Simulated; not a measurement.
## Nb(100) / 4 layers CaO / Nb(100) under bias

How much leaks through the barrier in Nb(100) / 4 layers CaO / Nb(100)?

Calculated with an electronic-structure code; plane-wave DFT, PBE+D3(BJ), PAW files; relaxation of a short slab with its lowest layers held; PAW set soft_1, in the first sound run; inputs show where later runs differ.

## (1) The structure

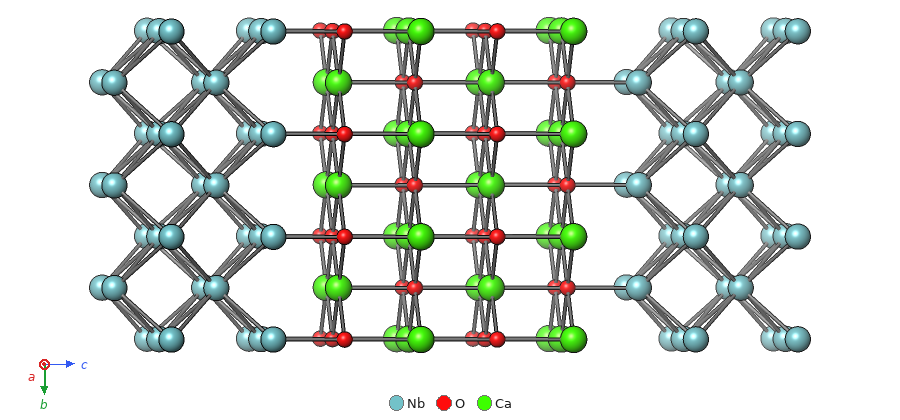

The starting structure, seen from the side, with the c axis across the page (niobium teal, oxygen red, calcium green). 2×3×1 cells are drawn. Some periodic images of atoms are drawn too.

The cell holds 16 atoms: 8 Nb, 4 O and 4 Ca. Cell: a = 3.306 Å, b = 3.306 Å, c = 36.967 Å, α = 90.0°, β = 90.0°, γ = 90.0°. It derives from CaO and Nb. Vacuum lies along c.

## (2) Relaxation of a short slab

The distances at the junction aren't known in advance. A short slab of four layers a side finds them cheaply; its lowest layers are held. D3(BJ) dispersion is added in case the barrier binds weakly; it also acts between the metal's atoms, where it tends to overbind.

The input, input.yaml:

```yaml
crystal:
  lattice:
    - [3.3063, 0.0, 0.0]
    - [0.0, 3.3063, 0.0]
    - [0.0, 0.0, 36.9673810114]
  atoms:
    - { symbol: Nb, position: [0.5, 0.5, 0.1623052495] }
    - { symbol: Nb, position: [0.0, 0.0, 0.2070244034] }
    - { symbol: Nb, position: [0.5, 0.5, 0.2517435573] }
    - { symbol: Nb, position: [0.0, 0.0, 0.2964627112] }
    - { symbol: O, position: [0.0, 0.0, 0.3589954044] }
    - { symbol: Ca, position: [0.5, 0.5, 0.3589954044] }
    - { symbol: O, position: [0.5, 0.5, 0.4259475932] }
    - { symbol: Ca, position: [0.0, 0.0, 0.4259475932] }
    - { symbol: O, position: [0.0, 0.0, 0.492899782] }
    - { symbol: Ca, position: [0.5, 0.5, 0.492899782] }
    - { symbol: O, position: [0.5, 0.5, 0.5598519708] }
    - { symbol: Ca, position: [0.0, 0.0, 0.5598519708] }
    - { symbol: Nb, position: [0.5, 0.5, 0.622384664] }
    - { symbol: Nb, position: [0.0, 0.0, 0.6671038179] }
    - { symbol: Nb, position: [0.5, 0.5, 0.7118229718] }
    - { symbol: Nb, position: [0.0, 0.0, 0.7565421257] }
kpoints:
  mp_grid: { grid: [8, 8, 1] }
hamiltonian:
  xc: pbe
  dispersion: d3bj
  pseudopotentials: { kind: paw, paw: { folder: soft_1 } }
scf:
  occupations: { method: fermi_dirac, width: 0.1 }
relax:
  f_tol: 0.03
  max_steps: 80
  constraints: [{ sites: [0, 1] }]
output:
  write_potential: true
  write_density: true
  volumetric_format: npy
```

Launch:

```console
$ dft run input.yaml --threads 4 --pin off --max-ram 15360MiB --backend cpu --events-out ev --progress --plain --runs-dir out
```

Numbers of over 12 decimals in the logs are rounded to 6 here.

The program printed:

```text
Warning: crystal.symmetry: narrowed to the stabiliser of the relax constraints — unitary ops 16 → 8; lowered at sites 0, 1, 14, 15 (the operations that carried what is held of a site onto what its image site leaves free; the constrained walk keeps no symmetry that its constraints do not admit)
Engine: dft, aarch64-unknown-linux-gnu
Pseudopotentials: kind: paw
Pseudopotential: Nb, paw, valence charge 13, recommended cutoff 420 eV (normal), soft_1/Nb.paw
Pseudopotential: O, paw, valence charge 6, recommended cutoff 420 eV (normal), soft_1/O.paw
Pseudopotential: Ca, paw, valence charge 10, recommended cutoff 420 eV (normal), soft_1/Ca.paw
Functional definition: PBE
  parameter kappa = 0.804
  parameter beta = 0.066725
  exchange = pbe_x(kappa = kappa, mu = beta*pi^2/3)
  correlation = pbe_c(beta = beta)
Crystal: 16 atoms, lattice volume = 404.113 Å³
Basis set: ecut = 420 eV, 7971 PW (Γ), exchange–correlation on 48×48×500 points (8 copies of the dense FFT grid, shifted against one another)
Bands: 101, of which v1, the nominal top of the filled ones, is band 84 counted from 1 (83 counted from 0)
Symmetry: 8 space group operations
k-points: 15 of 64
Non-local potential: Nb, projectors of the file, l = 0: 3, l = 1: 2, l = 2: 2, l = 3: 1
Non-local potential: O, projectors of the file, l = 0: 2, l = 1: 2, l = 2: 1
Non-local potential: Ca, projectors of the file, l = 0: 3, l = 1: 2, l = 2: 2
PAW form: soft (Blöchl's): semilocal exchange-correlation on the pseudo side does not see the compensation charge
PAW one-centre angular grid: Nb, 590 points (default); XC on 64 Gauss nodes
PAW one-centre angular grid: O, 110 points (default); XC on 64 Gauss nodes
PAW one-centre angular grid: Ca, 110 points (default); XC on 64 Gauss nodes
Initial density: superposition of atomic densities (neutral atoms: chi_scale 0, normalization atom)
Initial wavefunctions: pseudopotential atomic-orbital guess
Functional: x = pbe(κ = 0.804, μ = 0.219515), c = pbe(β = 0.066725)
SCF iter   1: F=—  HF=-45987.234799 eV  |F-HF|=—  |Δ(HF+E_count)|=         —  Δρ=9.86e-2  dr2=2.45e2  ethr=3.10e-3  ⟨swp⟩=15.0  Hψ=9480  notcnv=0
preconditioner: auto → LDOS  [metal: Δε(μ)=0.049 eV  Ē_g=5.896 eV  σ=0.100 eV  W_gap=0.12  n_scr=94 (ndim 8)  ℏωp=14.8 eV  f_vac=0.309  D(μ)=11.48/eV (n_scr^D=86)  β→1.0]
SCF iter   2: F=—  HF=-45994.160652 eV  |F-HF|=—  |Δ(HF+E_count)|=    6.93e0  Δρ=1.40e-1  dr2=1.22e3  ethr=3.10e-3  ⟨swp⟩=15.1  Hψ=11450  notcnv=0  defer=11  recentre
SCF iter   3: F=—  HF=-45973.387279 eV  |F-HF|=—  |Δ(HF+E_count)|=    2.08e1  Δρ=4.18e-2  dr2=6.34e1  ethr=3.10e-3  ⟨swp⟩=12.0  Hψ=7490  notcnv=0  defer=12
SCF iter   4: F=—  HF=-45970.935998 eV  |F-HF|=—  |Δ(HF+E_count)|=    2.45e0  Δρ=1.49e-2  dr2=5.11e0  ethr=3.10e-3  ⟨swp⟩=6.1  Hψ=3317  notcnv=0  defer=11
SCF iter   5: F=—  HF=-45970.431427 eV  |F-HF|=—  |Δ(HF+E_count)|=   5.05e-1  Δρ=5.84e-3  dr2=6.42e-1  ethr=3.04e-3  ⟨swp⟩=5.1  Hψ=2905  notcnv=0  defer=5
SCF iter   6: F=—  HF=-45970.417978 eV  |F-HF|=—  |Δ(HF+E_count)|=   1.34e-2  Δρ=9.37e-3  dr2=5.59e-1  ethr=3.82e-4  ⟨swp⟩=3.9  Hψ=2656  notcnv=0  defer=2
SCF iter   7: F=—  HF=-45970.379913 eV  |F-HF|=—  |Δ(HF+E_count)|=   3.81e-2  Δρ=4.23e-3  dr2=2.45e-1  ethr=3.33e-4  ⟨swp⟩=2.7  Hψ=2261  notcnv=0  defer=1
SCF iter   8: F=—  HF=-45970.354895 eV  |F-HF|=—  |Δ(HF+E_count)|=   2.50e-2  Δρ=8.01e-4  dr2=2.58e-2  ethr=1.46e-4  ⟨swp⟩=2.2  Hψ=2299  notcnv=0  defer=1
SCF iter   9: F=—  HF=-45970.350924 eV  |F-HF|=—  |Δ(HF+E_count)|=   3.97e-3  Δρ=4.40e-4  dr2=2.43e-3  ethr=1.54e-5  ⟨swp⟩=3.0  Hψ=2043  notcnv=0  defer=1
SCF iter  10: F=—  HF=-45970.350690 eV  |F-HF|=—  |Δ(HF+E_count)|=   2.34e-4  Δρ=1.50e-4  dr2=5.54e-4  ethr=1.45e-6  ⟨swp⟩=2.2  Hψ=2239  notcnv=0
SCF iter  11: F=—  HF=-45970.350738 eV  |F-HF|=—  |Δ(HF+E_count)|=   4.83e-5  Δρ=8.46e-5  dr2=6.24e-5  ethr=3.30e-7  ⟨swp⟩=2.1  Hψ=1840  notcnv=0
SCF iter  12: F=-45970.350733 eV  HF=-45970.350744 eV  |F-HF|=1.05e-5  |Δ(HF+E_count)|=   5.82e-6  Δρ=4.70e-5  dr2=1.47e-5  ethr=1.34e-8  ⟨swp⟩=14.7  Hψ=15549  notcnv=0
SCF 1 converged in 12 iterations: F = -45970.350733 eV  dr2 = 1.47e-5
  greatest PAW one-centre occupation: 0.998 electrons in one spin orbital (limit 2), on the Nb atom at site 14 (counted from 0), in its partial waves of l = 0
relax step   1: F+E_penalty+E_count = -45970.35073314 eV  Δ(F+E_penalty+E_count) = +0.000e0 eV  max|allowed force component| = 9.316e-1 eV/Å  Δτ_max = 0.0000 Å  (12 SCF iters, dr2 threshold 2.25e-5 eV, accepted)
Initial density: handed on by an earlier stage of this run
Initial wavefunctions: those handed on with the density
iter 1 solved again at ethr=2.11e-3 eV; its pass at ethr=3.10e-3 eV (dr2=3.55e0 eV) is discarded
SCF iter   1: F=—  HF=-45970.608582 eV  |F-HF|=—  |Δ(HF+E_count)|=         —  Δρ=1.00e-2  dr2=3.45e0  ethr=2.11e-3  ⟨swp⟩=1.2  Hψ=5579  notcnv=0  defer=2
preconditioner: auto → LDOS  [metal: Δε(μ)=0.016 eV  Ē_g=6.080 eV  σ=0.100 eV  W_gap=0.04  n_scr=94 (ndim 8)  ℏωp=15.7 eV  f_vac=0.317  D(μ)=15.14/eV (n_scr^D=114)  β→1.0]
SCF iter   2: F=—  HF=-45970.515755 eV  |F-HF|=—  |Δ(HF+E_count)|=   9.28e-2  Δρ=3.88e-3  dr2=1.00e-1  ethr=2.05e-3  ⟨swp⟩=3.7  Hψ=2248  notcnv=0  defer=3
SCF iter   3: F=—  HF=-45970.506622 eV  |F-HF|=—  |Δ(HF+E_count)|=   9.13e-3  Δρ=1.78e-3  dr2=3.31e-2  ethr=5.97e-5  ⟨swp⟩=2.9  Hψ=3343  notcnv=0  defer=2
SCF iter   4: F=—  HF=-45970.503752 eV  |F-HF|=—  |Δ(HF+E_count)|=   2.87e-3  Δρ=9.66e-4  dr2=8.32e-3  ethr=1.97e-5  ⟨swp⟩=2.2  Hψ=2034  notcnv=0  defer=2
SCF iter   5: F=—  HF=-45970.503251 eV  |F-HF|=—  |Δ(HF+E_count)|=   5.01e-4  Δρ=5.63e-4  dr2=1.83e-3  ethr=4.95e-6  ⟨swp⟩=2.1  Hψ=1833  notcnv=0  defer=1
SCF iter   6: F=—  HF=-45970.503025 eV  |F-HF|=—  |Δ(HF+E_count)|=   2.26e-4  Δρ=1.50e-4  dr2=2.60e-4  ethr=1.09e-6  ⟨swp⟩=2.6  Hψ=2035  notcnv=0  defer=1
SCF iter   7: F=—  HF=-45970.503011 eV  |F-HF|=—  |Δ(HF+E_count)|=   1.38e-5  Δρ=7.23e-5  dr2=5.74e-5  ethr=1.54e-7  ⟨swp⟩=2.0  Hψ=2075  notcnv=0  defer=1
SCF iter   8: F=-45970.503006 eV  HF=-45970.503016 eV  |F-HF|=9.80e-6  |Δ(HF+E_count)|=   4.80e-6  Δρ=4.57e-5  dr2=1.34e-5  ethr=3.23e-8  ⟨swp⟩=13.1  Hψ=14961  notcnv=0
SCF 2 converged in 8 iterations: F = -45970.503006 eV  dr2 = 1.34e-5
  greatest PAW one-centre occupation: 0.998 electrons in one spin orbital (limit 2), on the Nb atom at site 1 (counted from 0), in its partial waves of l = 0
relax step   2: F+E_penalty+E_count = -45970.50300643 eV  Δ(F+E_penalty+E_count) = -1.523e-1 eV  max|allowed force component| = 2.163e-1 eV/Å  Δτ_max = 0.1948 Å  (8 SCF iters, dr2 threshold 5.42e-5 eV, accepted)
[...]
SCF iter   3: F=—  HF=-45970.584140 eV  |F-HF|=—  |Δ(HF+E_count)|=   1.99e-2  Δρ=2.77e-3  dr2=8.83e-2  ethr=1.01e-3  ⟨swp⟩=2.0  Hψ=1652  notcnv=0  defer=2
SCF iter   4: F=—  HF=-45970.584003 eV  |F-HF|=—  |Δ(HF+E_count)|=   1.37e-4  Δρ=3.00e-3  dr2=3.62e-2  ethr=5.26e-5  ⟨swp⟩=2.0  Hψ=2174  notcnv=0  defer=2
SCF iter   5: F=—  HF=-45970.576955 eV  |F-HF|=—  |Δ(HF+E_count)|=   7.05e-3  Δρ=3.98e-4  dr2=3.60e-3  ethr=2.15e-5  ⟨swp⟩=2.0  Hψ=2061  notcnv=0  defer=2
SCF iter   6: F=—  HF=-45970.576737 eV  |F-HF|=—  |Δ(HF+E_count)|=   2.18e-4  Δρ=1.76e-4  dr2=7.81e-4  ethr=2.14e-6  ⟨swp⟩=1.9  Hψ=1880  notcnv=0  defer=2
SCF iter   7: F=—  HF=-45970.576365 eV  |F-HF|=—  |Δ(HF+E_count)|=   3.72e-4  Δρ=9.55e-5  dr2=9.15e-5  ethr=4.65e-7  ⟨swp⟩=2.0  Hψ=2004  notcnv=0  defer=2
SCF iter   8: F=—  HF=-45970.576359 eV  |F-HF|=—  |Δ(HF+E_count)|=   5.95e-6  Δρ=7.67e-5  dr2=2.55e-5  ethr=5.44e-8  ⟨swp⟩=2.4  Hψ=2285  notcnv=0  defer=2
SCF iter   9: F=-45970.576355 eV  HF=-45970.576355 eV  |F-HF|=5.80e-8  |Δ(HF+E_count)|=   3.86e-6  Δρ=1.89e-5  dr2=1.80e-6  ethr=1.74e-9  ⟨swp⟩=10.9  Hψ=13274  notcnv=0
SCF 3 converged in 9 iterations: F = -45970.576355 eV  dr2 = 1.80e-6
relax step   3: F+E_penalty+E_count = -45970.57635532 eV  Δ(F+E_penalty+E_count) = -7.335e-2 eV  max|allowed force component| = 2.208e-1 eV/Å  Δτ_max = 0.1902 Å  (9 SCF iters, dr2 threshold 2.92e-6 eV, accepted)
[...]
relax step   4: F+E_penalty+E_count = -45970.64246225 eV  Δ(F+E_penalty+E_count) = -6.611e-2 eV  max|allowed force component| = 1.227e-1 eV/Å  Δτ_max = 0.2000 Å  (9 SCF iters, dr2 threshold 3.05e-6 eV, accepted)
[...]
relax step   5: F+E_penalty+E_count = -45970.67655713 eV  Δ(F+E_penalty+E_count) = -3.409e-2 eV  max|allowed force component| = 1.014e-1 eV/Å  Δτ_max = 0.1942 Å  (9 SCF iters, dr2 threshold 4.64e-6 eV, accepted)
[...]
relax step   6: F+E_penalty+E_count = -45970.68248264 eV  Δ(F+E_penalty+E_count) = -5.926e-3 eV  max|allowed force component| = 1.055e-1 eV/Å  Δτ_max = 0.1422 Å  (9 SCF iters, dr2 threshold 3.17e-6 eV, accepted)
[...]
relax step   7: F+E_penalty+E_count = -45970.68362808 eV  Δ(F+E_penalty+E_count) = -1.145e-3 eV  max|allowed force component| = 2.989e-2 eV/Å  Δτ_max = 0.0247 Å  (7 SCF iters, dr2 threshold 7.61e-6 eV, accepted)
iter 1 solved again at ethr=7.34e-10 eV; its pass at ethr=3.10e-3 eV (dr2=1.23e-6 eV) is discarded
SCF iter   1: F=—  HF=-45970.683610 eV  |F-HF|=—  |Δ(HF+E_count)|=         —  Δρ=1.23e-5  dr2=1.24e-6  ethr=7.34e-10  ⟨swp⟩=1.7  Hψ=3672  notcnv=0  defer=1
preconditioner: auto → LDOS  [metal: Δε(μ)=0.003 eV  Ē_g=6.243 eV  σ=0.100 eV  W_gap=0.01  n_scr=94 (ndim 8)  ℏωp=15.7 eV  f_vac=0.335  D(μ)=14.98/eV (n_scr^D=114)  β→1.0]
SCF iter   2: F=—  HF=-45970.683629 eV  |F-HF|=—  |Δ(HF+E_count)|=   1.88e-5  Δρ=1.50e-5  dr2=1.18e-6  ethr=7.34e-10  ⟨swp⟩=2.8  Hψ=2880  notcnv=0  defer=1
SCF iter   3: F=—  HF=-45970.683629 eV  |F-HF|=—  |Δ(HF+E_count)|=   7.13e-9  Δρ=9.11e-6  dr2=5.35e-7  ethr=7.03e-10  ⟨swp⟩=2.0  Hψ=1791  notcnv=0  defer=1
SCF iter   4: F=—  HF=-45970.683629 eV  |F-HF|=—  |Δ(HF+E_count)|=   3.62e-9  Δρ=3.84e-6  dr2=1.53e-7  ethr=3.18e-10  ⟨swp⟩=2.0  Hψ=1960  notcnv=0  defer=1
SCF iter   5: F=-45970.683629 eV  HF=-45970.683629 eV  |F-HF|=1.34e-8  |Δ(HF+E_count)|=   1.35e-8  Δρ=1.80e-6  dr2=2.06e-8  ethr=5.95e-11  ⟨swp⟩=10.3  Hψ=10595  notcnv=0
SCF 8 converged in 5 iterations: F = -45970.683629 eV  dr2 = 2.06e-8
relax step   8: F+E_penalty+E_count = -45970.68362907 eV  Δ(F+E_penalty+E_count) = -9.815e-7 eV  max|allowed force component| = 2.968e-2 eV/Å  Δτ_max = 0.0000 Å  (5 SCF iters, accepted)
NSCF: frozen V_eff on 15 k-points
the band table was solved once a step of the walk had ended and its energy, with any forces and stress, was formed, with the checks that follow a solve (6729 applications of the Hamiltonian). They found nothing against the state; the energy, forces and stress were not computed again (output.eigenvalues in the input reference)
WARN: The output density's exchange-correlation potential varies sharply where the density is thin. Do not read a vacuum level from v_tot or v_xc, or from such a field of the output density. On a cell that repeats whose density bears no net charge and no dipole along the vacuum's axis use v_es (v_loc + v_h of the components); under efield.dipole_correction with no amplitude use v_es + v_field, which holds any externa [...]
SCF converged after 5 iterations
Free energy (F): -45970.683629 eV
Harris-Foulkes:  -45970.683629 eV  (|F-HF|=1.34e-8)
Internal energy: -45970.196123 eV  (E = F + TS)
E sigma→0 (E₀):  -45970.439876 eV
Entropy (-TS):   -0.487506 eV (-30.469 meV/atom)
Fermi energy:    8.172719 eV
--- Per-component energies (eV) ---
  E_band       = -2152.783087
  E_kinetic    = 4692.947435
  E_local      = -199272.067232  (includes V_loc(G=0)·N_el)
  E_nonlocal   = 1334.641835
  E_hartree    = 97555.783112
  E_xc         = -2130.533932
  E_vxc        = -2614.734993  (∫ρ·V_xc dr)
  E_paw        = -28770.804729  (= ΣΔE_a)
  E_vpaw       = -1405.142436  (= ΣTr[D̂ρ^β])
  E_aug_tail   = 0.003345  (compensation charges beyond the density's cutoff)
  E_ewald      = 80626.820623
  E_disp       = -6.986580  (pairwise vdW)
  E_smearing   = -0.487506  (= −TS)
  E_closure    = 0.000000  (closes the sum)
  Σ components = -45970.683629   (vs F -45970.683629, Δ=0.00e0)
--- Forces (eV/Å), atoms counted from 1 ---
  atom   1  Nb    -0.00000000     0.00000000     0.86073371
  atom   2  Nb     0.00000000     0.00000000    -0.85017325
  atom   3  Nb    -0.00000000     0.00000000    -0.00239824
  atom   4  Nb     0.00000000     0.00000000    -0.01506390
  atom   5  O     -0.00000000     0.00000000     0.00107015
  atom   6  Ca     0.00000000     0.00000000    -0.00390598
  atom   7  O      0.00000000     0.00000000     0.00495252
  atom   8  Ca     0.00000000     0.00000000     0.00130489
  atom   9  O      0.00000000     0.00000000     0.00502087
  atom  10  Ca     0.00000000     0.00000000    -0.01191354
  atom  11  O     -0.00000000     0.00000000     0.00554905
  atom  12  Ca    -0.00000000     0.00000000     0.00390946
  atom  13  Nb     0.00000000     0.00000000    -0.01435686
  atom  14  Nb     0.00000000     0.00000000    -0.01261663
  atom  15  Nb    -0.00000000     0.00000000     0.02968094
  atom  16  Nb     0.00000000     0.00000000    -0.00176058
  max |Σ_I F_I| component: 3.26e-5 eV/Å
--- Band table (eV; the first three rows and the last of 15) ---
  k-point 0: bands = [... 80 lower, 8.2928, 8.3252, 8.3252, 8.4000, 8.4330, 8.4330, 8.5954, 8.5954, ... 13 higher]
  k-point 1: bands = [... 80 lower, 7.8928, 8.0718, 8.0781, 8.1890, 8.5998, 8.6563, 8.7079, 8.7186, ... 13 higher]
  k-point 2: bands = [... 80 lower, 7.4910, 7.5400, 8.0623, 8.1702, 8.3270, 8.4872, 8.5234, 8.6546, ... 13 higher]
  k-point 14: bands = [... 80 lower, 7.5600, 7.5600, 7.6448, 7.6448, 8.7815, 8.7815, 9.2000, 9.2000, ... 13 higher]
--- Relaxed structure (8 steps of the walk, 8 accepted, 0 SCFs on fresh bases) ---
  F+E_penalty+E_count = -45970.68362907 eV   max|allowed force component| = 2.968e-2 eV/Å
  atoms:
    - { symbol: Nb, position: [0.500000, 0.500000, 0.1623052495] }
    - { symbol: Nb, position: [0.0, 0.0, 0.207024] }
    - { symbol: Nb, position: [0.500000, 0.500000, 0.250855] }
    - { symbol: Nb, position: [0.0, 0.0, 0.291842] }
    - { symbol: O, position: [0, 0.0, 0.351802] }
    - { symbol: Ca, position: [0.500000, 0.500000, 0.351898] }
    - { symbol: O, position: [0.500000, 0.500000, 0.417379] }
    - { symbol: Ca, position: [0, 0.0, 0.417292] }
    - { symbol: O, position: [0, 0.0, 0.482510] }
    - { symbol: Ca, position: [0.500000, 0.500000, 0.482503] }
    - { symbol: O, position: [0.500000, 0.500000, 0.548122] }
    - { symbol: Ca, position: [0, 0.0, 0.547904] }
    - { symbol: Nb, position: [0.500000, 0.500000, 0.607892] }
    - { symbol: Nb, position: [0, 0.0, 0.648259] }
    - { symbol: Nb, position: [0.500000, 0.500000, 0.693193] }
    - { symbol: Nb, position: [0, 0.0, 0.732667] }
```

It took 3 min on 4 threads of Arm Neoverse V1, shared host; peak memory 1.3 GiB.

The steps of the relaxation:

```csv
step,energy less that of the first step (eV),largest force component (eV/Å)
1,0.0000,0.9316
2,-0.1523,0.2163
3,-0.2256,0.2208
4,-0.2917,0.1227
5,-0.3258,0.1014
6,-0.3317,0.1055
7,-0.3329,0.0299
8,-0.3329,0.0297
```

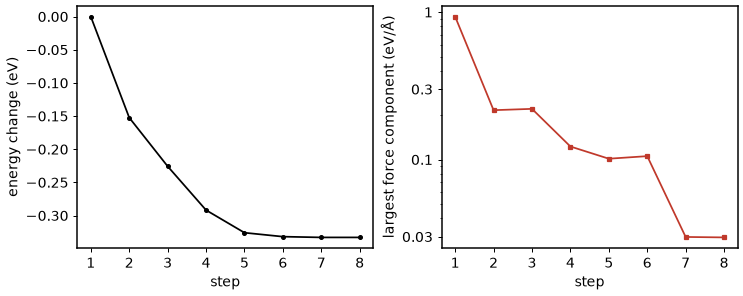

Energy and largest force along the relaxation.

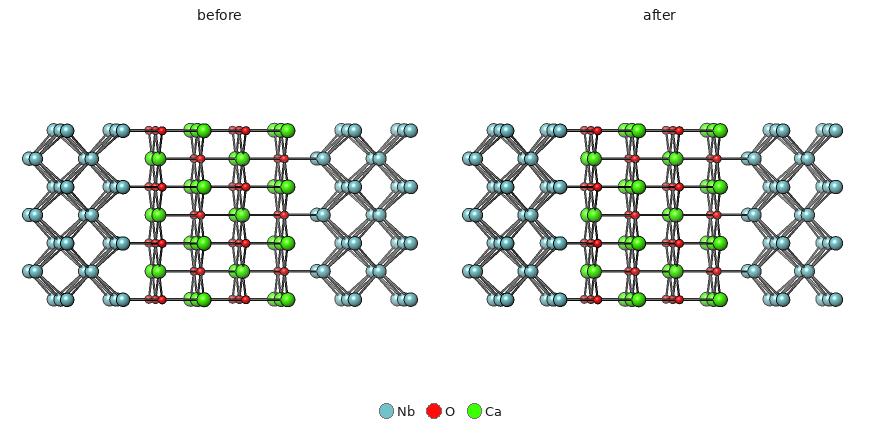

The structure before and after the relaxation, drawn at the same scale.

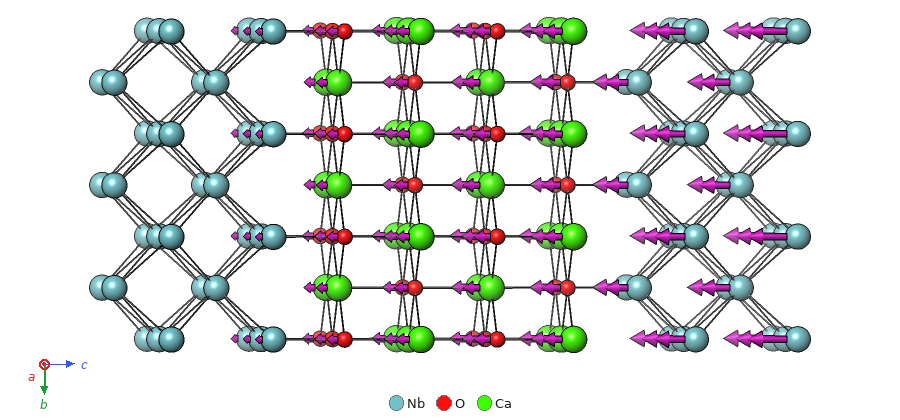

Displacements in the relaxation, exaggerated; the longest in the cell stands for 0.88 Å. 2×3×1 cells are drawn. Some periodic images of atoms are drawn too.

The atoms that moved most (Å):

```csv
atom,dx,dy,dz,length
Nb16,0.000,0.000,-0.883,0.883
Nb14,0.000,0.000,-0.697,0.697
Nb15,0.000,0.000,-0.689,0.689
Nb13,0.000,0.000,-0.536,0.536
Ca12,0.000,0.000,-0.442,0.442
O11,0.000,0.000,-0.434,0.434
Ca10,0.000,0.000,-0.384,0.384
O9,0.000,0.000,-0.384,0.384
```

Numbers from this step:

* free energy: -45970.6836 eV
* energy at zero smearing: -45970.4399 eV
* Fermi energy: 8.173 eV

The largest force component on a free atom ends at 0.030 eV/Å, under the tolerance of 0.03, after 8 steps.

[end of part 1 of 2]

[Logs are printed without paths, hosts, clocks, repeated set-up lines and the standing remarks that a program may print on its own settings, such as how far it seeks lower states.]

[Hosts, paths, dates, database ids (printed as entryN), source tags and the programs' standing remarks are cut or masked in the printed files.]
